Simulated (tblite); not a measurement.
**Molecular dynamics of C$_{4}$H$_{6}$Se (part 1 of 2)**

- system: C$_{4}$H$_{6}$Se, SMILES C#CCC[SeH]
- method: GFN2-xTB Langevin dynamics, gas phase (tblite 0.8.0)

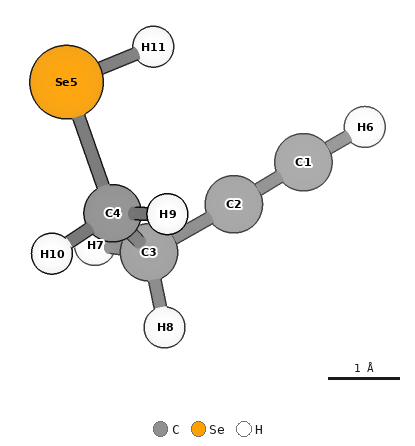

Fig. 1: The structure as given in the input (ball-and-stick view, seen at a tilt; atoms are numbered from 1 in the order of the input).

Input:
```
{"job": {"kind": "md", "xc": "GFN2-xTB", "basis": "xTB", "temperature": 400, "steps": 2000, "every": 50}, "charge": 0, "multiplicity": 1}
C      1.479353     1.692738    -0.087068
C      1.024474     0.603266    -0.284025
C      0.428367    -0.701206    -0.487969
C     -0.739348    -0.941016     0.463531
Se    -2.282461     0.239157     0.098807
H      1.902525     2.640105     0.067181
H      0.088899    -0.780361    -1.525247
H      1.188626    -1.470260    -0.315482
H     -0.444537    -0.781352     1.502065
H     -1.128157    -1.955163     0.352038
H     -1.512318     1.456764     0.190206
```

The first line tells a small driver script what to run in tblite; the rest is the geometry in Å.

Launch command:
```bash
OMP_NUM_THREADS=1 python <driver script> task.json out
```

Output:
```
t/fs     T/K      E/eV
    0.0   350.9   -400.34168
   25.0   245.4   -400.08431
   50.0   331.1   -399.96488
   75.0   337.3   -400.12214
  100.0   309.4   -400.09854
  125.0   276.2   -400.13756
  150.0   279.1   -400.01401
  175.0   290.4   -399.99127
  200.0   320.7   -399.89067
  225.0   393.5   -399.97800
  250.0   377.2   -399.95378
  275.0   252.6   -399.80262
  300.0   486.9   -399.95988
  325.0   496.3   -400.00109
  350.0   458.0   -399.91120
  375.0   378.9   -399.93932
  400.0   334.9   -399.86642
  425.0   351.8   -399.93830
  450.0   470.5   -400.04621
  475.0   488.6   -400.05548
  500.0   337.4   -399.91725
  525.0   374.1   -399.94951
  550.0   419.5   -399.91934
  575.0   377.6   -399.90291
  600.0   414.2   -399.93933
  625.0   397.1   -399.90354
  650.0   403.7   -399.76614
  675.0   549.5   -399.92492
  700.0   494.0   -399.86965
  725.0   484.9   -399.88512
  750.0   493.8   -399.94526
  775.0   342.0   -399.79280
  800.0   397.2   -399.83876
  825.0   286.7   -399.72646
  850.0   469.4   -399.97117
  875.0   335.7   -399.82799
  900.0   269.1   -399.81062
  925.0   351.9   -399.84954
  950.0   380.2   -399.59698
  975.0   459.6   -399.87707
 1000.0   391.9   -399.77172
```

Trajectory as extended XYZ (Å, eV, eV/Å), 41 frames, from step=0 to step=40:
```
11
Properties=species:S:1:pos:R:3:forces:R:3 step=0 time_fs=0.0 energy=-400.34168 temperature=350.9
C     1.4794    1.6927   -0.0871   -0.0049   0.0013  -0.0029
C     1.0245    0.6033   -0.2840   -0.0013  -0.0017   0.0009
C     0.4284   -0.7012   -0.4880    0.0015  -0.0015  -0.0015
C    -0.7393   -0.9410    0.4635    0.0034   0.0022  -0.0037
Se   -2.2825    0.2392    0.0988   -0.0010  -0.0035   0.0000
H     1.9025    2.6401    0.0672   -0.0011  -0.0018   0.0037
H     0.0889   -0.7804   -1.5252    0.0011  -0.0002   0.0036
H     1.1886   -1.4703   -0.3155   -0.0038   0.0001  -0.0005
H    -0.4445   -0.7814    1.5021    0.0009  -0.0014  -0.0029
H    -1.1282   -1.9552    0.3520    0.0000   0.0036   0.0039
H    -1.5123    1.4568    0.1902    0.0052   0.0028  -0.0006
11
Properties=species:S:1:pos:R:3:forces:R:3 step=1 time_fs=25.0 energy=-400.08431 temperature=245.4
C     1.4450    1.6385   -0.0350    0.5383   1.3382   0.2747
C     1.0464    0.5572   -0.3253   -0.7416  -1.4692  -0.0235
C     0.3362   -0.7131   -0.4614    0.2671  -0.0101  -2.1749
C    -0.7319   -0.8816    0.5648   -0.9005   0.6595  -0.8750
Se   -2.2852    0.2420    0.0887   -0.3953   0.4918   0.1366
H     1.8507    2.5995    0.1595   -0.0858  -0.4021  -0.1381
H    -0.1414   -0.7470   -1.5353    0.8828  -0.0324   1.6420
H     0.9817   -1.5924   -0.3436    0.3702   0.3392  -0.3130
H    -0.3982   -0.5595    1.5179    0.1712  -0.1306   1.0327
H    -1.1357   -1.8794    0.4922   -0.0862  -0.3661   0.4526
H    -1.6541    1.5641    0.2103   -0.0202  -0.4182  -0.0141
11
Properties=species:S:1:pos:R:3:forces:R:3 step=2 time_fs=50.0 energy=-399.96488 temperature=331.1
C     1.4279    1.5081    0.0739    0.1743   0.3707  -0.0929
C     1.0340    0.4649   -0.3375   -0.9497  -1.8469  -0.2479
C     0.2995   -0.8057   -0.4626   -0.3207   0.5198  -0.9247
C    -0.7735   -0.8096    0.6656    0.6232   1.2302  -0.9206
Se   -2.3254    0.2715    0.0709   -0.3989  -0.2060   0.0290
H     1.8542    2.4354    0.1894    0.4448   0.8490   0.2315
H    -0.2268   -0.8079   -1.5290    1.1042  -0.3063   1.9849
H     1.0031   -1.6630   -0.3342   -0.5820   0.5543  -0.3089
H    -0.4129   -0.2181    1.5307   -0.0841  -0.9578  -0.1679
H    -1.1385   -1.8010    0.8410   -0.1273  -0.3591   0.4390
H    -1.6784    1.5339    0.2619    0.1161   0.1520  -0.0214
11
Properties=species:S:1:pos:R:3:forces:R:3 step=3 time_fs=75.0 energy=-400.12214 temperature=337.3
C     1.5145    1.3446    0.0601    0.7243   0.5582   0.3351
C     1.0302    0.2935   -0.2364    0.0803   0.0688  -0.2715
C     0.2265   -0.8881   -0.4124    0.6038  -0.2479   2.0252
C    -0.8872   -0.7483    0.6791    0.9387  -0.0155  -0.2644
Se   -2.3739    0.2830    0.0375   -0.5727   0.6152  -0.2313
H     2.1278    2.1527    0.3757   -0.3705  -0.2217  -0.2977
H    -0.1302   -0.9884   -1.4078   -0.5073  -0.0965  -0.7162
H     0.8712   -1.7671   -0.1524   -0.4835   0.4575  -0.2463
H    -0.4912   -0.2503    1.6042   -0.2519  -0.6462  -0.7230
H    -1.3081   -1.7204    0.8811   -0.1057  -0.3706   0.3721
H    -1.6048    1.4889   -0.2221   -0.0553  -0.1012   0.0179
11
Properties=species:S:1:pos:R:3:forces:R:3 step=4 time_fs=100.0 energy=-400.09854 temperature=309.4
C     1.7259    1.1964    0.0300   -0.9468  -1.3268  -0.5309
C     1.1312    0.1606   -0.1692   -0.1664   1.0178   0.0464
C     0.1904   -0.9601   -0.3171    1.3301   0.0490   2.2770
C    -0.9267   -0.8828    0.7309   -0.1195   1.0754  -0.7097
Se   -2.4053    0.3010    0.0163    0.3663   0.1649  -0.1187
H     2.2059    2.1234    0.0170    0.3144   0.0530   0.2061
H    -0.2225   -0.9852   -1.2676   -0.6584   0.0719  -1.9084
H     0.7573   -1.8831   -0.1721    0.0268  -0.1655   0.0911
H    -0.5900   -0.4072    1.6497   -0.0084  -0.2493   0.0984
H    -1.4480   -1.8115    0.8879    0.0875  -0.4041   0.1903
H    -1.5359    1.1742   -0.8037   -0.2256  -0.2862   0.3584
11
Properties=species:S:1:pos:R:3:forces:R:3 step=5 time_fs=125.0 energy=-400.13756 temperature=276.2
C     1.8991    0.9708   -0.1378   -0.1949  -0.2016   0.4595
C     1.0712    0.1024   -0.0899    0.6293   0.7552  -0.3072
C     0.1977   -1.0198   -0.2495   -0.3392  -0.2921  -0.2773
C    -1.0489   -0.9349    0.6114   -0.1515  -0.9758  -0.5501
Se   -2.4015    0.3265    0.0057   -0.0648   0.3788  -0.5215
H     2.6248    1.6930    0.0898   -0.0292   0.1372  -0.2038
H    -0.0682   -1.1541   -1.2921   -0.0999   0.0506  -0.4003
H     0.7897   -1.8803    0.0342    0.0343  -0.5241   0.2404
H    -0.7500   -0.6126    1.5652    0.2677   0.3187   1.5240
H    -1.5478   -1.9158    0.6931    0.1644   0.2530  -0.0501
H    -1.4456    0.9927   -0.8659   -0.2161   0.1002   0.0865
11
Properties=species:S:1:pos:R:3:forces:R:3 step=6 time_fs=150.0 energy=-400.01401 temperature=279.1
C     2.0077    0.7194   -0.1546   -0.4828   0.6696  -0.3918
C     1.0313    0.0137   -0.1361   -0.0177  -0.5476  -0.1966
C     0.1559   -1.1735   -0.1690   -0.1111   0.6205  -1.4558
C    -1.1042   -1.1069    0.6449   -0.4412   0.1931   0.6775
Se   -2.3646    0.3256   -0.0106    0.3249  -0.1009   0.2955
H     2.6006    1.5878   -0.3443   -0.1377  -0.6101   0.3810
H    -0.1866   -1.3691   -1.2223    0.5951   0.3190   0.5025
H     0.7996   -1.9845    0.1118    0.1057  -0.7246   0.3648
H    -0.8340   -0.9924    1.7143   -0.5664   0.1445  -0.4277
H    -1.7823   -1.9592    0.4873    0.6258  -0.1720   0.2864
H    -1.3028    1.1400   -0.5238    0.1054   0.2086  -0.0358
11
Properties=species:S:1:pos:R:3:forces:R:3 step=7 time_fs=175.0 energy=-399.99127 temperature=290.4
C     1.9650    0.6073   -0.1948   -0.6999  -0.9112   0.6254
C     1.0675   -0.1991   -0.1794   -0.2287  -0.1877   0.1561
C     0.0934   -1.3072   -0.1817   -0.3039   1.0508  -0.7642
C    -1.1783   -1.1362    0.6489    0.5564   0.2226   0.8608
Se   -2.3090    0.3355    0.0002    0.8336   0.5457   0.0957
H     2.7926    1.1150    0.1892    0.1703   0.5157  -0.4334
H    -0.2935   -1.5075   -1.1816    0.4075   0.0583  -0.3916
H     0.6756   -2.1457    0.1341    0.1638  -0.8091   0.3898
H    -0.9276   -0.9162    1.7104   -0.2755  -0.2080  -0.4903
H    -1.8070   -2.0180    0.5719    0.0858  -0.2363   0.1483
H    -1.0884    1.1877    0.1225   -0.7095  -0.0408  -0.1965
11
Properties=species:S:1:pos:R:3:forces:R:3 step=8 time_fs=200.0 energy=-399.89067 temperature=320.7
C     1.7946    0.4835   -0.2014    1.1385   2.2646  -0.7563
C     1.0244   -0.4065   -0.1287   -0.9469  -0.9129  -0.7216
C     0.0552   -1.4389   -0.2761    0.7333  -1.3377   0.5387
C    -1.0948   -1.1600    0.6145   -0.9648   0.0696   0.1865
Se   -2.2519    0.3359    0.0346   -0.6306  -0.1983  -0.0990
H     2.1977    1.3899   -0.5595    0.5086  -0.1435   0.6515
H    -0.2433   -1.5593   -1.3044   -0.0607   0.1671  -0.5231
H     0.5347   -2.3823    0.0357   -0.2117  -0.0904  -0.0330
H    -0.7621   -1.0187    1.6164    0.2539   0.5201   0.8886
H    -1.8000   -1.9825    0.6693   -0.3137  -0.2716  -0.2801
H    -1.4606    1.5278    0.0846    0.4941  -0.0670   0.1479
11
Properties=species:S:1:pos:R:3:forces:R:3 step=9 time_fs=225.0 energy=-399.97800 temperature=393.5
C     1.7009    0.4900   -0.3282   -1.5376  -2.7112   0.1201
C     1.0792   -0.5589   -0.3640    0.4013   1.5641   0.0313
C     0.0335   -1.5621   -0.3627    0.0829  -0.8653   0.4944
C    -1.0455   -1.2012    0.6762   -0.6543  -1.2799  -0.3023
Se   -2.2005    0.3604    0.1004    0.6235  -0.7475   0.3092
H     2.4125    1.1283    0.0291    0.9042   1.0598  -0.0317
H    -0.4223   -1.7073   -1.3448    0.1119   0.0973  -0.0214
H     0.4601   -2.5611   -0.0334   -0.2149   0.9672  -0.4055
H    -0.5890   -0.9249    1.6026    0.3248   0.4711   0.5622
H    -1.6359   -2.1415    0.9314    0.1393   1.2482  -0.6387
H    -0.9729    1.1257    0.0962   -0.1810   0.1962  -0.1177
11
Properties=species:S:1:pos:R:3:forces:R:3 step=10 time_fs=250.0 energy=-399.95378 temperature=377.2
C     1.7844    0.3415   -0.3889    0.2961   0.1972  -1.2821
C     0.9957   -0.5588   -0.5247   -0.2263  -0.6209   0.3553
C    -0.0187   -1.6041   -0.3603   -0.0372   0.0032   0.0659
C    -1.0678   -1.1526    0.6818    1.3573  -1.6483   1.5469
Se   -2.1405    0.3237    0.1699   -0.9320   0.5909  -0.0973
H     2.4643    1.0493   -0.8262   -0.3715  -0.3144   0.8562
H    -0.5683   -1.7217   -1.3080    0.2831   0.0866   0.0148
H     0.4153   -2.6241   -0.1276   -0.2635   1.1854   0.0526
H    -0.5988   -1.0407    1.7263   -0.3640   0.3369  -1.3389
H    -1.7660   -1.9922    0.8371   -0.1292   0.2247  -0.2006
H    -1.1793    1.2282   -0.3860    0.3873  -0.0413   0.0274
11
Properties=species:S:1:pos:R:3:forces:R:3 step=11 time_fs=275.0 energy=-399.80262 temperature=252.6
C     1.8821    0.1413   -0.7054    1.4462   1.5381   0.5851
C     0.9201   -0.5083   -0.4491   -1.3246  -2.0991  -0.4398
C    -0.0249   -1.6247   -0.3518   -0.9238  -0.1103   0.2403
C    -1.0401   -1.2777    0.7668    2.9214   2.5470   0.3068
Se   -2.1270    0.3395    0.2067    0.5525  -0.5925  -0.0165
H     2.6241    0.8766   -0.4922   -0.2664  -0.2850  -0.5637
H    -0.5553   -1.9547   -1.2720    0.2602   0.8943   0.1641
H     0.4899   -2.5402   -0.0663    0.4311   0.0052   0.3456
H    -0.3886   -0.9589    1.6825   -1.1090  -0.2251  -1.2426
H    -1.6150   -2.0611    1.0922   -1.6232  -1.6859   0.3493
H    -1.0400    0.7498   -0.7007   -0.3645   0.0133   0.2712
11
Properties=species:S:1:pos:R:3:forces:R:3 step=12 time_fs=300.0 energy=-399.95988 temperature=486.9
C     1.9810   -0.0120   -0.6682   -0.2943  -0.4116  -0.5505
C     1.0057   -0.7083   -0.5747    0.6218   0.5877   0.0575
C    -0.0700   -1.5868   -0.2657   -1.3325  -1.2718  -0.9342
C    -1.0119   -1.1935    0.8552    0.2317  -0.9732   0.5379
Se   -2.0688    0.2882    0.2534   -0.3377   1.1974  -0.2169
H     2.8144    0.4433   -1.1085    0.1340   0.3398   0.3039
H    -0.7261   -1.7871   -1.1754    0.7079   0.5651   0.5610
H     0.3438   -2.5681   -0.0737    0.3591  -0.4259   0.3846
H    -0.5022   -1.1200    1.8364   -0.1031   0.6654  -0.4945
H    -1.7637   -1.9861    1.0131    0.1922  -0.0180  -0.1505
H    -1.1619    0.8068   -0.8044   -0.1790  -0.2549   0.5015
11
Properties=species:S:1:pos:R:3:forces:R:3 step=13 time_fs=325.0 energy=-400.00109 temperature=496.3
C     2.0714   -0.2164   -0.7091   -0.6984  -0.4475   0.2935
C     1.0976   -0.9381   -0.5722    1.6065   1.0721   0.3383
C    -0.0932   -1.7219   -0.2839   -1.1305   0.1721  -0.2339
C    -0.9237   -1.1937    0.9265   -0.5232  -1.1228  -0.3988
Se   -2.0589    0.2767    0.3068   -0.2744   0.0403   0.2094
H     2.9508    0.4355   -0.7915   -1.3001  -1.0131  -0.0349
H    -0.7447   -1.6473   -1.1755    0.1381  -0.0715   0.1135
H     0.0610   -2.7840   -0.1405    0.6257  -0.1788   0.0853
H    -0.2726   -0.7991    1.6576    0.7707   0.5126   0.9041
H    -1.5769   -1.9510    1.4647    0.6617   0.5673  -0.9992
H    -0.8658    0.8372   -0.2290    0.1238   0.4692  -0.2772
11
Properties=species:S:1:pos:R:3:forces:R:3 step=14 time_fs=350.0 energy=-399.91120 temperature=458.0
C     2.0256   -0.4286   -0.8355   -0.0405   0.0588  -0.0327
C     1.1319   -1.1360   -0.5344   -1.0625  -1.0746  -0.2310
C    -0.0397   -1.8946   -0.2513    0.4475  -1.4452   1.4291
C    -0.7459   -1.2337    0.8674   -1.0574   2.0056   1.4331
Se   -2.0402    0.3074    0.3885    0.5932   0.0578  -0.3109
H     2.9109   -0.0092   -1.0276    1.9739   1.2624  -0.4653
H    -0.6759   -2.0458   -1.0784   -0.6395  -0.0130  -1.1709
H     0.2453   -2.9256    0.1236   -0.0025   0.7713  -0.3836
H    -0.0738   -0.7489    1.6075   -0.1790  -0.4121  -0.4408
H    -1.4896   -1.7991    1.4256    0.1325  -0.5279  -0.1178
H    -1.1605    1.3781   -0.1803   -0.1657  -0.6830   0.2910
11
Properties=species:S:1:pos:R:3:forces:R:3 step=15 time_fs=375.0 energy=-399.93932 temperature=378.9
C     2.0513   -0.4987   -0.9265    1.8662   1.6216  -1.3775
C     1.2173   -1.2705   -0.5668   -1.0580  -0.0616   0.3412
C     0.0350   -1.9692   -0.1151   -0.6128  -0.0919   2.1159
C    -0.8375   -1.2233    0.9837    0.4005   0.4110  -1.2563
Se   -2.0234    0.2624    0.4412    0.4325   0.2301  -0.4853
H     2.8182    0.1477   -1.4241   -1.3142  -1.3066   1.1243
H    -0.5781   -2.2594   -0.9633   -0.0135  -0.1140   0.0075
H     0.2869   -2.8315    0.5468    0.3007   0.0048  -1.0441
H    -0.2143   -0.7513    1.7196    0.5271  -0.0606   0.4007
H    -1.5250   -1.8927    1.4637   -0.1693  -0.5852   0.1435
H    -0.8774    1.0664    0.0062   -0.3591  -0.0477   0.0300
11
Properties=species:S:1:pos:R:3:forces:R:3 step=16 time_fs=400.0 energy=-399.86642 temperature=334.9
C     2.0717   -0.5885   -1.0507   -2.8588  -1.7277   1.6124
C     1.1230   -1.1574   -0.5371    2.7764   1.0365  -1.1285
C     0.1131   -2.0273   -0.0375   -1.5498   0.9651   0.7449
C    -0.6553   -1.3057    1.1016   -1.8745   0.4971  -1.3047
Se   -1.9905    0.1975    0.4721    0.2600  -1.1288   0.4463
H     2.9360   -0.0791   -1.1832    1.2389   0.9635  -0.6000
H    -0.5445   -2.2466   -0.9044    0.0839  -0.3880   0.7599
H     0.5340   -2.8817    0.4820    0.1552  -0.4246  -0.4731
H    -0.1009   -0.7983    1.8393    1.1557   0.4555   0.4825
H    -1.3978   -1.8862    1.6365    0.0408  -0.7062  -0.1355
H    -1.0056    0.9325   -0.1948    0.5719   0.4576  -0.4040
11
Properties=species:S:1:pos:R:3:forces:R:3 step=17 time_fs=425.0 energy=-399.93830 temperature=351.8
C     2.0799   -0.6287   -1.0236    2.7901   1.7168  -1.6836
C     1.0802   -1.1351   -0.6545   -1.1360  -1.1751   1.3813
C     0.0755   -1.9421    0.0071   -0.9040   0.5635  -0.8472
C    -0.6419   -1.2538    1.1384   -0.7302   1.1180   0.8810
Se   -1.9469    0.0984    0.5352    0.4428   0.6089  -0.8331
H     2.8910   -0.1240   -1.5557   -1.0677  -0.5703   0.7568
H    -0.6203   -2.1601   -0.8524    0.2380  -0.4403   1.0683
H     0.4785   -2.7927    0.5201    0.5460  -0.8447  -0.5328
H    -0.0286   -0.6344    1.8094    0.4590  -0.4639  -0.2707
H    -1.2168   -1.9166    1.8044    0.1367  -0.1066  -0.4614
H    -0.8832    0.8103   -0.3075   -0.7745  -0.4063   0.5415
11
Properties=species:S:1:pos:R:3:forces:R:3 step=18 time_fs=450.0 energy=-400.04621 temperature=470.5
C     2.0839   -0.6182   -1.1193   -1.3411  -0.9286   1.0065
C     1.1561   -1.1739   -0.5835   -0.1031  -0.2831  -0.0631
C     0.0219   -1.9566   -0.0066    1.7352   0.5874  -0.4198
C    -0.5563   -1.3175    1.2092   -0.5431   2.0342  -0.4148
Se   -1.9267    0.0161    0.5957   -0.7509  -0.0438   0.5980
H     2.9963   -0.2286   -1.3989    0.5167   0.4778  -0.4064
H    -0.7413   -2.0599   -0.7746    0.0430  -0.4720  -0.0339
H     0.4529   -2.8874    0.3581   -0.0164  -0.4424  -0.5296
H     0.1155   -0.7087    1.8128    0.2917  -0.3534   0.0331
H    -1.1471   -1.9623    1.8083   -0.3377  -0.7567   0.5895
H    -1.1635    0.6839   -0.3841    0.5059   0.1806  -0.3597
11
Properties=species:S:1:pos:R:3:forces:R:3 step=19 time_fs=475.0 energy=-400.05548 temperature=488.6
C     2.1446   -0.6014   -1.0876   -1.6914  -0.8296   0.4826
C     1.2704   -1.2768   -0.5648    1.7155   1.7332  -1.6821
C     0.1237   -2.0157   -0.0889    0.5446   0.6865   0.8040
C    -0.4920   -1.3138    1.1288   -0.7272  -0.2034  -0.1116
Se   -1.9175   -0.0331    0.6247    0.7267   0.4511  -0.6300
H     2.7587    0.0507   -1.6733   -0.1366  -0.5664   0.6785
H    -0.5947   -2.0904   -0.8920   -0.2030  -0.2648  -0.2297
H     0.4807   -2.9720    0.2453   -0.0317  -0.7483  -0.0116
H     0.2408   -0.7181    1.6774   -0.0982  -0.4350   0.2117
H    -1.0660   -2.0406    1.7245    0.5625   0.2024   0.2121
H    -0.9115    0.6256   -0.2625   -0.6612  -0.0258   0.2761
11
Properties=species:S:1:pos:R:3:forces:R:3 step=20 time_fs=500.0 energy=-399.91725 temperature=337.4
C     2.1960   -0.5911   -1.0269    1.8562   0.1100   0.1274
C     1.3575   -1.3340   -0.5911    0.4669   0.0661   0.0741
C     0.2372   -2.1191   -0.0913    0.1706   0.6413  -0.1073
C    -0.4223   -1.3408    1.0683    0.4030   0.2800   0.2452
Se   -1.8779   -0.0542    0.6294   -0.1996  -0.0703  -0.2613
H     3.2089   -0.1724   -1.2232   -1.9824  -0.4416   0.0924
H    -0.4393   -2.1271   -0.9377   -0.4935  -0.6172  -0.1081
H     0.6024   -3.1491    0.1669   -0.5122   0.9413  -0.0226
H     0.3440   -0.6854    1.5636   -0.6382  -0.9186   0.0128
H    -1.0043   -1.9894    1.7523    0.7101   0.1882  -0.0940
H    -1.1990    0.9580   -0.1558    0.2192  -0.1791   0.0414
```

Run time: the tblite run behind this (11 atoms in its input) took 4.1 s on one thread of AMD EPYC 9R45, with a peak memory of 0.18 GiB. The host was shared with other jobs, which can slow a run.
